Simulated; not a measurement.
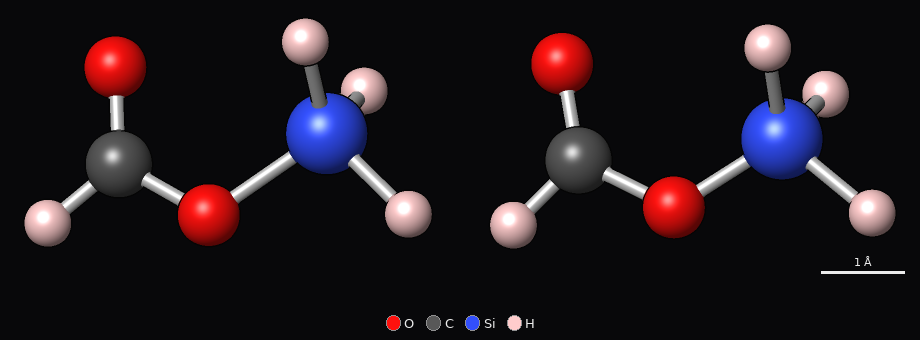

Two geometries of CH4O2Si, drawn at one scale. One is the start of a relaxation, the other its converged end. The picture is a ball-and-stick view, seen at a tilt.

Computed with RKS PBE/def2-SVP. (no spin polarisation; force threshold 0.015 eV/Å; at most 40 steps)

### Which one is relaxed?

The left one is the relaxed one. The run was meant to prepare an end point of a later path (torsion) calculation, from a guessed geometry; whether the relaxed structure still is that end point isn't judged here. An O atom moves most after the best rigid fit: 0.19 Å. By element the largest moves are O 0.19 Å, Si 0.09 Å, H 0.08 Å, C 0.05 Å. Some distances before and after: O–Si 1.557 → 1.745 Å, C–O 1.252 → 1.213 Å, C–O 1.380 → 1.345 Å, H–Si 1.529 → 1.496 Å. Bond angles that change, for instance: O–Si–H 109.1° → 102.2°, H–Si–H 104.9° → 110.8°, C–O–Si 121.4° → 116.3°. Over 10 geometry steps the energy falls by 15.4 kcal/mol. The largest force component goes from 6.5 to 0.0051 eV/Å.

The PBE/def2-SVP relaxation behind this (8 atoms in its input) needed 27 s of wall time on one thread of Arm Neoverse V1, with a peak memory of 0.13 GiB. The host was shared, so the time is rough. The program was a development build.
